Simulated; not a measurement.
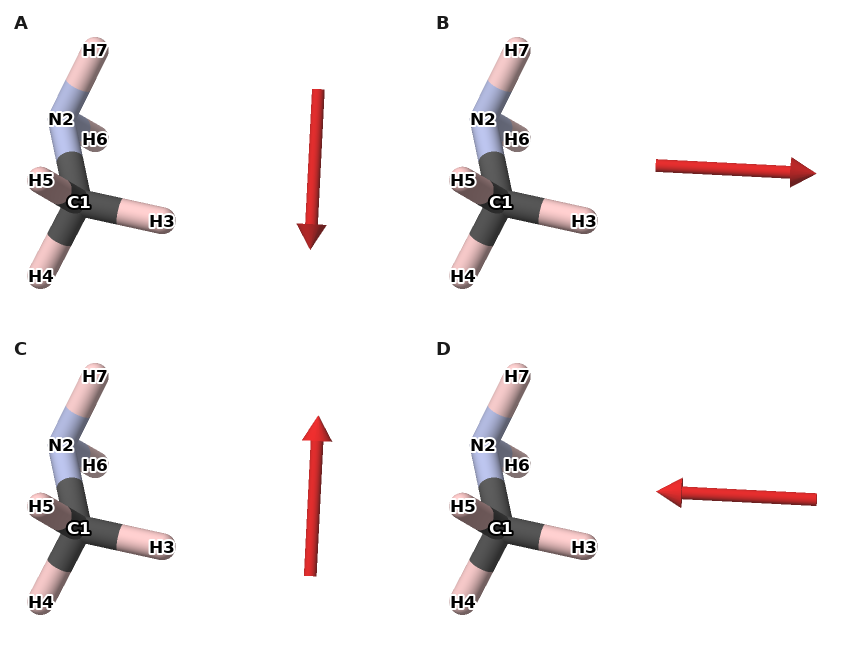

The same molecule four times, each with an arrow. The geometry was computed by an optimisation with PBE0-D4/def2-TZVP. No frequency run is at hand to confirm it as a minimum. Method: RKS PBE0-D4/def2-TZVP.

> Which arrow points along the dipole moment, from the negative to the positive end?

B. The dipole moment is 1.35 D; it points from the side of N2, H4, H5 to the side of H3 (the outermost atoms at the two ends).

Cost: the PBE0-D4/def2-TZVP relaxation behind this (7 atoms in its input) needed 3.3 s on 2 threads of Intel Xeon Platinum 8488C. The host was shared with other jobs. The program was a development build.
